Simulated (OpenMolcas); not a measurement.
**C3H2O (2-cyclopropen-1-one): CCSD(T)/ANO-RCC-VDZ (DKH2)**

What is the energy change on altering one bond length of C3H2O (2-cyclopropen-1-one) at CCSD(T)/ANO-RCC-VDZ (DKH2)? 

The calculation is run with OpenMolcas 26.06.

2 further runs of the same task are left out: 2 that didn't finish.

### Step 1. The structure to begin with

C3H2O: 6 atoms, total charge 0, spin state singlet. SMILES: `O=c1cc1`. The coordinates come from a PBE0-D4/def2-TZVP relaxation.

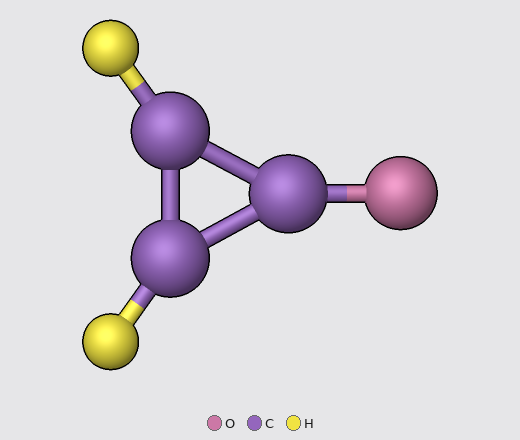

Viewed from a chosen angle; oxygen pink, carbon purple, hydrogen yellow.

### Step 2. A single-point energy at CCSD(T)/ANO-RCC-VDZ (DKH2)

The input, job.input:

```
* C3H2O CCSD(T)

&gateway
  coord
  6
  angstrom
  O       -0.019410      -1.860760       0.851810
  C       -0.008060      -0.772930       0.353820
  C        0.589100       0.229390      -0.462270
  C       -0.581400       0.509900       0.123850
  H        1.361720       0.623210      -1.110520
  H       -1.341940       1.271190       0.243330
  basis
  ANO-RCC-VDZ
  group
  NoSym

&seward

&scf
  prorbitals
  0

&rasscf
  fileorb
  $Project.ScfOrb
  spin
  1
  nactel
  0 0 0
  inactive
  14
  ras2
  0
  outorbitals
  Canonical
  orblisting
  Nothing

&motra
  jobiph
  frozen
  4

&ccsdt
  cct
  triples
  2
  iterations
  50
  extrapolation
  5 4
```

Started as:

```bash
$ export MOLCAS_MEM=1860
$ pymolcas job.input > job.log
```

Standard output:

```text
--- Start Module: gateway ---
[...]
--- Stop Module: gateway /rc=_RC_ALL_IS_WELL_ ---
[...]
      Basis functions           40
[...]
       Convergence after  11 Iterations
[...]
::    Total SCF energy                               -189.5723911913
[...]
      Total spin, S                                     0.0000000000
[...]
      Number of active orbitals                  0
[...]
      Spin quantum number                      0.0
[...]
      Active orbitals                            0
[...]
      Number of CSFs                             1
[...]
      Number of root(s) required                 1
[...]
      Convergence after  4 iterations
[...]
      Natural orbitals and occupation numbers for root  1
      ************************************************************************************************************************
      *                                                    Final results                                                     *
      ************************************************************************************************************************
[...]
::    RASSCF root number  1 Total energy:   -189.57239119
[...]
      Total electronic charge=   28.000000
      Total            charge=   -0.000000
[...]
      Dipole Moment (debye):
      Origin of the operator (angstrom)=   -0.0055   -0.5232    0.2395
                   X=  4.8791E-02               Y=  4.6741E+00               Z= -2.1397E+00           Total=  5.1408E+00
      Quadrupole Moment (debye*angstrom):
[...]
--- Start Module: motra ---
[...]
      *** WARNING: Default frozen orbitals is overwritten by user input.
      *** Default values:   4
[...]
--- Stop Module: motra /rc=_RC_ALL_IS_WELL_ ---
--- Start Module: ccsdt ---
[...]
      Convergence after                    14  Iterations
      Total energy (diff) :    -189.96443594       0.00000005
[...]
 METHOD                       : CCSD+T(CCSD)+<T3(1)WT1> = CCSD(T)
[...]
       CCSD     =      -189.9644359410925
[...]
--- Stop Module: ccsdt /rc=_RC_ALL_IS_WELL_ ---
[...]
```

Run time: 5.1 s. Hardware: 1 thread of Arm Neoverse V2, shared host; peak memory 0.41 GiB.

### Step 3. The distorted shape, same level

The input, job.inp:

```
* C3H2O CCSD(T)

&GATEWAY
  Coord
  6
  angstrom
  O       -0.095491      -1.784604       0.863762
  C       -0.084141      -0.696774       0.365772
  C        0.513019       0.305546      -0.450318
  C       -0.657481       0.586056       0.135802
  H        1.285639       0.699366      -1.098568
  H       -1.341940       1.271190       0.243330
  Basis=ANO-RCC-VDZ
  Group=NoSym

&SEWARD

&SCF
  PrOrbitals=0

&RASSCF
  FileOrb=$Project.ScfOrb
  Spin=1
  Nactel=0 0 0
  Inactive=14
  Ras2=0
  OutOrbitals=Canonical
  OrbListing=Nothing

&MOTRA
  JobIph
  Frozen=4

&CCSDT
  CCT
  Triples=2
  Iterations=50
  Extrapolation=5 4
```

Started as:

```bash
$ export MOLCAS_MEM=1860
$ pymolcas job.inp > job.log
```

Standard output:

```text
--- Start Module: gateway ---
[...]
--- Stop Module: gateway /rc=_RC_ALL_IS_WELL_ ---
[...]
      Basis functions           40
[...]
       Convergence after  12 Iterations
[...]
::    Total SCF energy                               -189.5649325641
[...]
      Total spin, S                                     0.0000000000
[...]
      Number of active orbitals                  0
[...]
      Spin quantum number                      0.0
[...]
      Active orbitals                            0
[...]
      Number of CSFs                             1
[...]
      Number of root(s) required                 1
[...]
      Convergence after  4 iterations
[...]
      Natural orbitals and occupation numbers for root  1
      ************************************************************************************************************************
      *                                                    Final results                                                     *
      ************************************************************************************************************************
[...]
::    RASSCF root number  1 Total energy:   -189.56493256
[...]
      Total electronic charge=   28.000000
      Total            charge=   -0.000000
[...]
      Dipole Moment (debye):
      Origin of the operator (angstrom)=   -0.0801   -0.4484    0.2512
                   X=  8.8553E-02               Y=  4.6358E+00               Z= -2.1466E+00           Total=  5.1095E+00
      Quadrupole Moment (debye*angstrom):
[...]
--- Start Module: motra ---
[...]
      *** WARNING: Default frozen orbitals is overwritten by user input.
      *** Default values:   4
[...]
--- Stop Module: motra /rc=_RC_ALL_IS_WELL_ ---
--- Start Module: ccsdt ---
[...]
      Convergence after                    14  Iterations
      Total energy (diff) :    -189.95401219       0.00000008
[...]
 METHOD                       : CCSD+T(CCSD)+<T3(1)WT1> = CCSD(T)
[...]
       CCSD     =      -189.9540121855464
[...]
--- Stop Module: ccsdt /rc=_RC_ALL_IS_WELL_ ---
[...]
```

Run time: 5.1 s. Hardware: 1 thread of Arm Neoverse V2, shared host; peak memory 0.41 GiB.

### Step 4. What came out

At CCSD(T)/ANO-RCC-VDZ (DKH2), 4 core orbitals frozen:

| quantity | value |
| --- | --- |
| first shape: total energy | -189.98048 Eh |
| first shape: dipole moment (mean-field density) | 5.14 D |
| first shape: HOMO energy (Hartree–Fock orbitals) | -11.01 eV |
| first shape: LUMO energy (Hartree–Fock orbitals) | 2.36 eV |
| first shape: HOMO–LUMO gap (Hartree–Fock orbitals) | 13.37 eV |
| first shape: correlation energy (4 core orbitals frozen) | -408.1 mEh |
| first shape: (T) correction | -16.04 mEh |
| distorted shape: total energy | -189.96976 Eh |
| distorted shape: dipole moment (mean-field density) | 5.11 D |
| distorted shape: HOMO energy (Hartree–Fock orbitals) | -11.04 eV |
| distorted shape: LUMO energy (Hartree–Fock orbitals) | 2.32 eV |
| distorted shape: HOMO–LUMO gap (Hartree–Fock orbitals) | 13.36 eV |
| distorted shape: correlation energy (4 core orbitals frozen) | -404.8 mEh |
| distorted shape: (T) correction | -15.75 mEh |
| energy change with the C4–H6 bond shortened from 1.083 to 0.974 Å | 0.292 eV |

**Reading.** With the C4–H6 bond shortened from 1.083 to 0.974 Å the energy rises by 0.29 eV (28.1 kJ/mol). The first shape isn't relaxed at this level, so the change isn't measured from a minimum. The triples (first shape) make up 3.9 % of the correlation energy. The triples (distorted shape) make up 3.9 % of the correlation energy.
